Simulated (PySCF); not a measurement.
# C₅H₉BO₂: runs on many settings

Aim: see how C₅H₉BO₂ (`B1OC[C@@H](C2CC2)O1`) answers to the choice of functional, basis, grid and SCF options, and what happens with inputs that are wrong on purpose.

Programs: PySCF 2.14.0, with density-fitted response routines of our own. Each step states its level of theory. These are calculated values for one molecule in the gas phase, unless marked as measured. Atoms are numbered from 0 throughout.

## 1. The molecule as given

17 atoms, charge 0, multiplicity 1; geometry from: GFN2-xTB.

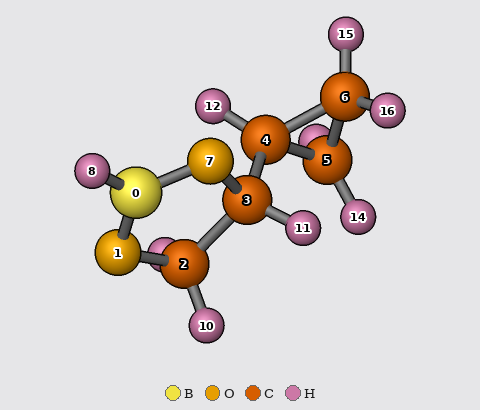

As it starts; boron yellow, oxygen amber, carbon orange, hydrogen pink, atoms numbered.

## 2. Nuclear shieldings: PBE0/pcSseg-1

Job settings and geometry (Å):

```
{"job": {"kind": "nmr", "xc": "PBE0", "basis": "pcSseg-1"}, "charge": 0, "multiplicity": 1}
B     -2.525001     0.035635    -0.790527
O     -2.581648    -0.514394     0.449275
C     -1.346108    -0.292777     1.097167
C     -0.470350     0.456468     0.055742
C      0.759270    -0.326220    -0.342961
C      1.992669    -0.243366     0.505829
C      1.974599     0.389313    -0.850836
O     -1.335460     0.626414    -1.058757
H     -3.409366     0.007849    -1.540984
H     -0.909132    -1.256833     1.375634
H     -1.520251     0.298834     2.000821
H     -0.179977     1.451790     0.414511
H      0.517807    -1.281842    -0.792939
H      2.574884    -1.140063     0.652746
H      1.968412     0.404353     1.369206
H      2.543816    -0.069290    -1.644101
H      1.938839     1.466161    -0.909738
```

With the program's defaults for keys left out, this is: GIAO PBE0/pcSseg-1 NMR shielding, non-relativistic, gas phase.

On the command line:

```bash
$ OMP_NUM_THREADS=1 python probes_run.py task.json out
```

The driver reads the jobs from task.json and runs them one after another.

The program printed:

```text
coarse grid: 14272 points
cycle   1  E = -370.6476878578  dE =  1.371e+00  |g| = 7.779e-01  |ddm| = 3.615e+00
cycle   2  E = -370.5406580239  dE =  1.070e-01  |g| = 1.110e+00  |ddm| = 1.262e+00
cycle   3  E = -370.7599648960  dE = -2.193e-01  |g| = 7.251e-02  |ddm| = 7.800e-01
cycle   4  E = -370.7608340792  dE = -8.692e-04  |g| = 3.354e-02  |ddm| = 7.363e-02
cycle   5  E = -370.7610943165  dE = -2.602e-04  |g| = 7.530e-03  |ddm| = 3.400e-02
cycle   6  E = -370.7611052859  dE = -1.097e-05  |g| = 2.800e-03  |ddm| = 7.597e-03
cycle   7  E = -370.7611066349  dE = -1.349e-06  |g| = 6.184e-04  |ddm| = 1.990e-03
final grid: 138016 points
cycle   8  E = -370.8303138722  dE = -4.872e-05  |g| = 1.277e-02  |ddm| = 3.150e-02
cycle   9  E = -370.8302845488  dE =  2.932e-05  |g| = 1.810e-02  |ddm| = 2.008e-02
cycle  10  E = -370.8303460745  dE = -6.153e-05  |g| = 1.239e-03  |ddm| = 1.197e-02
cycle  11  E = -370.8303464037  dE = -3.292e-07  |g| = 2.257e-04  |ddm| = 1.103e-03
cycle  12  E = -370.8303464134  dE = -9.651e-09  |g| = 8.614e-05  |ddm| = 2.531e-04
cycle  13  E = -370.8303464147  dE = -1.346e-09  |g| = 3.700e-05  |ddm| = 9.248e-05
cycle  14  E = -370.8303464150  dE = -2.228e-10  |g| = 1.028e-05  |ddm| = 2.694e-05
converged SCF energy = -370.8303464150

GIAO shielding tensors (ppm)
atom      isotropic    diamagn.    paramagn.     s11        s22        s33       span
  0 B       73.018     199.451    -126.433     64.815     70.367     83.872     19.057
  1 O      196.189     392.012    -195.823     56.107    249.467    282.993    226.886
  2 C      111.773     251.085    -139.312     79.608    103.221    152.489     72.881
  3 C      100.221     245.433    -145.212     69.926     93.310    137.427     67.501
  4 C      164.893     247.527     -82.634    132.014    149.398    213.265     81.251
  5 C      184.627     253.640     -69.013    158.257    180.220    215.403     57.146
  6 C      180.015     253.371     -73.356    149.558    176.798    213.690     64.132
  7 O      168.455     393.242    -224.787     41.364    214.472    249.528    208.165
  8 H       27.755      29.700      -1.945     25.114     26.232     31.918      6.804
  9 H       27.456      31.778      -4.322     22.854     28.567     30.948      8.093
 10 H       27.171      30.622      -3.451     22.790     27.109     31.614      8.824
 11 H       28.141      32.542      -4.401     24.852     28.358     31.212      6.360
 12 H       30.911      32.539      -1.628     24.641     29.588     38.504     13.863
 13 H       31.255      30.755       0.500     25.771     26.477     41.516     15.745
 14 H       31.713      32.009      -0.296     26.238     28.734     40.168     13.931
 15 H       30.987      30.423       0.564     25.349     26.461     41.152     15.803
 16 H       31.300      31.408      -0.108     25.833     28.136     39.932     14.099
```

Run time: 70 s. Hardware: 1 thread of Intel Xeon at 2.50GHz, shared host; peak memory 0.82 GiB.

The references, computed at this level on geometries of the same kind, shield at (ppm): 1H TMS 31.72, 13C TMS 186.9, 17O H2O 336.1, 11B BF3·OEt2 100.1. Their shielding less the atom's gives the shift. The references are single molecules in the gas phase, so shifts against H2O, NH3, PH3, H3PO4 or CFCl3 are not on the usual liquid scales and can be off by tens of ppm.

```csv
atoms,environment,σ (ppm),δ (ppm),δ scaled to CDCl3
C3,sp3 CH bonded to O,100.2,86.7,82.7
C2,sp3 CH2 bonded to O,111.8,75.2,71.4
C4,three-membered-ring carbon,164.9,22.0,19.6
C6,three-membered-ring carbon,180.0,6.9,4.8
C5,three-membered-ring carbon,184.6,2.3,0.3
H10,hydrogen on an sp3 CH2 bonded to O,27.17,4.55,4.39
H9,hydrogen on an sp3 CH2 bonded to O,27.46,4.26,4.12
H8,"hydrogen on a boron bonded to 2 O, in a 5-membered ring",27.75,3.96,–
H11,hydrogen on an sp3 CH bonded to O,28.14,3.58,3.48
H12,hydrogen on a three-membered-ring carbon,30.91,0.81,0.87
H15,hydrogen on a three-membered-ring carbon,30.99,0.73,0.79
H13,hydrogen on a three-membered-ring carbon,31.25,0.46,0.54
H16,hydrogen on a three-membered-ring carbon,31.30,0.42,0.50
H14,hydrogen on a three-membered-ring carbon,31.71,0.00,0.11
B0,"boron bonded to 2 O, H, in a 5-membered ring",73.0,27.1,–
O7,"oxygen bonded to C, B, in a 5-membered ring",168.5,167.6,–
O1,"oxygen bonded to C, B, in a 5-membered ring",196.2,139.9,–
```

The scaled column applies a straight-line fit of computed shieldings to shifts measured in CDCl3 (root-mean-square error 0.16 ppm for H, 1.9 ppm for C).

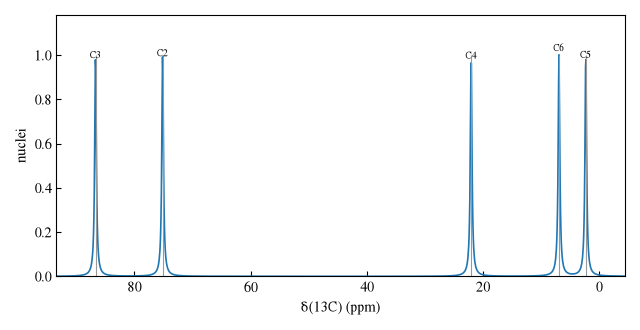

13C lines at the computed shifts, without couplings. Lines are broadened to a width of 0.34 ppm (Lorentzian).

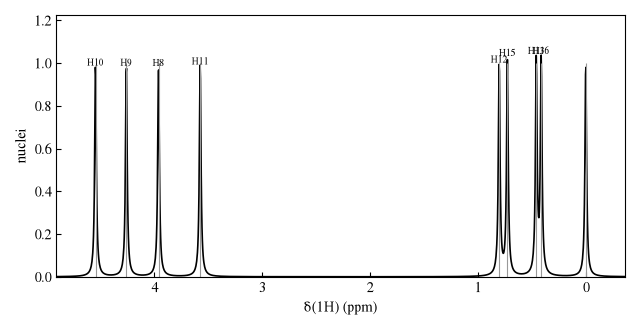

1H lines at the computed shifts, without couplings. Lines are broadened to a width of 0.02 ppm (Lorentzian).

The run also stored atomic charges by several schemes (e):

```csv
atoms,Mulliken,IAO,Hirshfeld,ESP fit
B0,0.47,0.36,0.21,0.64
O1,-0.49,-0.40,-0.19,-0.50
C2,0.11,-0.08,0.01,0.19
C3,0.04,0.07,0.05,0.18
C4,-0.27,-0.14,-0.05,-0.22
C5,-0.19,-0.30,-0.09,-0.37
C6,-0.17,-0.29,-0.09,-0.22
O7,-0.48,-0.40,-0.18,-0.52
```

Hirshfeld charges:

B0 0.21; O1 -0.19; C2 0.01; C3 0.05; C4 -0.05; C5 -0.09; C6 -0.09; O7 -0.18; H8 -0.05; H9 0.05; H10 0.05; H11 0.04; H12 0.05; H13 0.05; H14 0.05; H15 0.05; H16 0.05

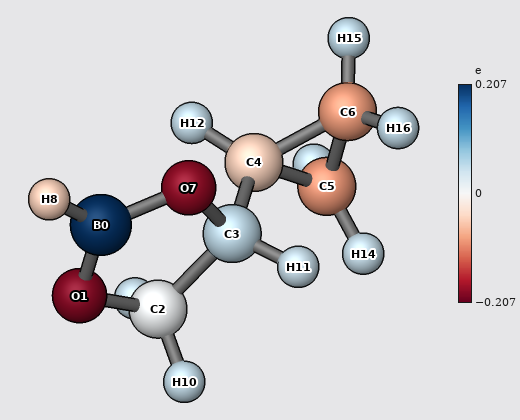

Hirshfeld charges, as colours on the atoms.

Mayer bond orders: B0–O1 1.17, O1–C2 0.89, C2–C3 1.03, C3–C4 0.98, C4–C5 0.93, C5–C6 0.98, C3–O7 0.87, O7–B0 1.17, C6–C4 0.95.

Ring of atoms B0, O1, C2, C3, O7: NICS(0) -5.6, NICS(1) -2.4, NICS(1)zz -4.3 ppm (means of both faces).

Ring of atoms C4, C5, C6: NICS(0) -43.1, NICS(1) -8.8, NICS(1)zz -22.4 ppm (means of both faces).

In rings of three or four atoms NICS is ruled by the nearby σ bonds, so it says little on aromaticity.

## 3. Ultraviolet spectrum: PBE0/def2-SVPD

Same as in step 2 but for these lines:

```diff
@@ -1,2 +1,2 @@
-{"job": {"kind": "nmr", "xc": "PBE0", "basis": "pcSseg-1"}, "charge": 0, "multiplicity": 1}
+{"job": {"kind": "uv", "xc": "PBE0", "basis": "def2-SVPD", "nstates": 6, "ntriplets": 2}, "charge": 0, "multiplicity": 1}
 B     -2.525001     0.035635    -0.790527
```

Method: TDDFT PBE0/def2-SVPD, vertical, gas phase, core orbitals frozen in the response.

The program printed:

```text
coarse grid: 14272 points
cycle   1  E = -370.4485801698  dE =  1.297e+00  |g| = 7.408e-01  |ddm| = 7.002e+00
cycle   2  E = -370.3341092213  dE =  1.145e-01  |g| = 1.087e+00  |ddm| = 2.801e+00
cycle   3  E = -370.5564803711  dE = -2.224e-01  |g| = 7.034e-02  |ddm| = 1.655e+00
cycle   4  E = -370.5572929007  dE = -8.125e-04  |g| = 3.430e-02  |ddm| = 1.662e-01
cycle   5  E = -370.5575773682  dE = -2.845e-04  |g| = 7.097e-03  |ddm| = 7.327e-02
cycle   6  E = -370.5575877679  dE = -1.040e-05  |g| = 2.487e-03  |ddm| = 1.745e-02
cycle   7  E = -370.5575888936  dE = -1.126e-06  |g| = 5.576e-04  |ddm| = 3.684e-03
final grid: 138016 points
cycle   8  E = -370.6255388074  dE = -5.275e-05  |g| = 1.168e-02  |ddm| = 2.186e-01
cycle   9  E = -370.6255127960  dE =  2.601e-05  |g| = 1.658e-02  |ddm| = 4.798e-02
cycle  10  E = -370.6255674757  dE = -5.468e-05  |g| = 1.220e-03  |ddm| = 2.613e-02
cycle  11  E = -370.6255678148  dE = -3.392e-07  |g| = 2.316e-04  |ddm| = 2.549e-03
cycle  12  E = -370.6255678254  dE = -1.053e-08  |g| = 8.255e-05  |ddm| = 6.512e-04
cycle  13  E = -370.6255678267  dE = -1.286e-09  |g| = 3.848e-05  |ddm| = 2.117e-04
cycle  14  E = -370.6255678269  dE = -2.576e-10  |g| = 1.035e-05  |ddm| = 6.499e-05
converged SCF energy = -370.6255678269

Static polarisability (au): isotropic 73.239, principal 60.988 72.120 86.609

Singlet excitations
state   eV       nm        f      main configurations
  1   7.4590    166.2   0.01583   H->L 0.94
  2   7.5773    163.6   0.02419   H->L+1 0.92
  3   7.8959    157.0   0.01151   H-1->L 0.54, H-1->L+1 0.43
  4   7.9658    155.6   0.00009   H-1->L+1 0.49, H-1->L 0.38
  5   8.0325    154.4   0.00460   H->L+2 0.79
  6   8.2733    149.9   0.01454   H-1->L+2 0.68, H->L+3 0.16

Triplet excitations (Tamm-Dancoff, eV): 6.7518 7.3582
```

It took 1.8 min on 1 thread of Intel Xeon at 2.50GHz, shared host; peak memory 0.97 GiB.

Frontier orbitals and where they lie:

```csv
orbital,eV,atoms
HOMO−3,-9.82,"O7 33 %, C2 14 %, C3 13 %"
HOMO−2,-8.84,"C5 35 %, C6 20 %, C4 16 %"
HOMO−1,-8.42,"C4 26 %, C6 25 %, C5 11 %"
HOMO,-8.08,"O7 28 %, O1 27 %, C2 8 %"
LUMO,0.57,"B0 26 %, H11 10 %, O7 10 %"
LUMO+1,0.66,"B0 34 %, O1 13 %, H12 10 %"
LUMO+2,1.00,"C5 21 %, H14 15 %, B0 14 %"
```

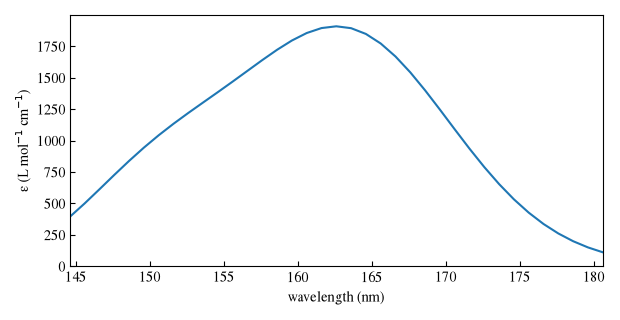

Absorption spectrum: each of the 6 states is a Gaussian band of 0.4 eV half-width at 1/e. Beyond the last state computed it falls off for lack of states.

Ground-state properties from the same run:

```csv
property,computed
dipole moment (D),2.43
polarisability (Å³),10.85
HOMO–LUMO gap (eV),8.65
−ε(HOMO) (eV),8.08
```

(Part 1 of 2 ends here.)
